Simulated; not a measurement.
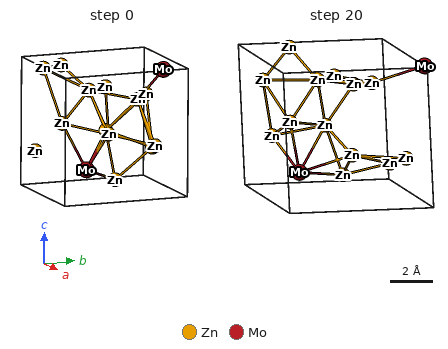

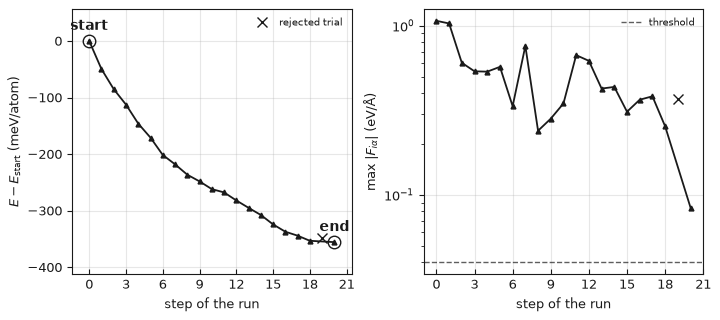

First and last geometry of a relaxation of an amorphous cell of composition Zn6Mo (coarse preliminary run), with the history of the run. Style: ball-and-stick. Shown: the cell of the calculation, reduced to other axes, slightly off an axis. Lengths and directions refer to the drawn axes.

Case: atoms packed at random at 1.00 times the crystal's volume.

Theory: DFT r2SCAN, scalar-relativistic, plane waves, PAW. Settings: plane-wave cutoff 500 eV; k-point mesh 2 × 2 × 2; occupations gaussian; smearing width 0.1 eV; mesh shifted by (0.5, 0.5, 0.5); no spin polarisation; cell and atoms relaxed; force threshold 0.04 eV/Å; at most 70 steps.

Did the run converge, and what did it change?

Answer. The run was cut off at its time limit before the relaxation converged, so the last structure is only a point on the way. The largest move relative to the cell is that of a Zn atom, 1.68 Å roughly along [0 −3 1]. Largest moves by element: Zn 1.68 Å, Mo 1.22 Å. Cell: a 5.888 → 4.801 Å (−18.5 %), b 6.043 → 7.068 Å (+17.0 %), c 6.304 → 6.816 Å (+8.1 %), α 87.7° → 91.7°, β 89.0° → 101.7°, γ 80.9° → 74.1°. Volume −1.6 %. Some distances before and after: Zn–Zn 2.563 → 5.802 Å, Zn–Zn 5.134 → 2.699 Å, Zn–Zn 4.959 → 2.698 Å, Mo–Zn 4.604 → 2.706 Å. New bonds form: Mo–Zn (3.53 → 2.72 Å), Mo–Zn (3.68 → 2.71 Å), Mo–Zn (4.24 → 2.70 Å), Mo–Zn (4.60 → 2.71 Å). Bonds break: Zn–Zn (2.44 → 3.42 Å), Zn–Zn (2.44 → 3.45 Å), Zn–Zn (2.44 → 3.46 Å), Zn–Zn (2.44 → 3.61 Å). Bond angles that change, for instance: Zn–Zn–Mo 89.2° → 158.9°, Zn–Zn–Zn 131.4° → 63.8°, Zn–Zn–Zn 158.9° → 94.9°. After 19 accepted moves (20 points after the start) the energy has fallen by 356 meV per atom. The largest force component goes from 1.1 to 0.084 eV/Å. The pressure goes from 0.05 to −0.20 GPa. The line search rejected the trial step at point 19 of the run.

Limits of the set-up: the k-point mesh is coarse for a cell with partly filled bands; the periodic images lie only 5.9 Å apart, so the values are limited by the cell's size.

Run time: the r2SCAN cell relaxation behind this (14 atoms in its input) was stopped at its time limit after 10 min of wall time on 2 threads of Intel Xeon Platinum 8488C (Sapphire Rapids), with a peak memory of 1.1 GiB. Command: `dft run input.yaml --threads 2 --pin off --max-ram 5120MiB --backend cpu --events-out ev --progress --plain --runs-dir out`. The host was shared, so the time is rough. The program was a development build.
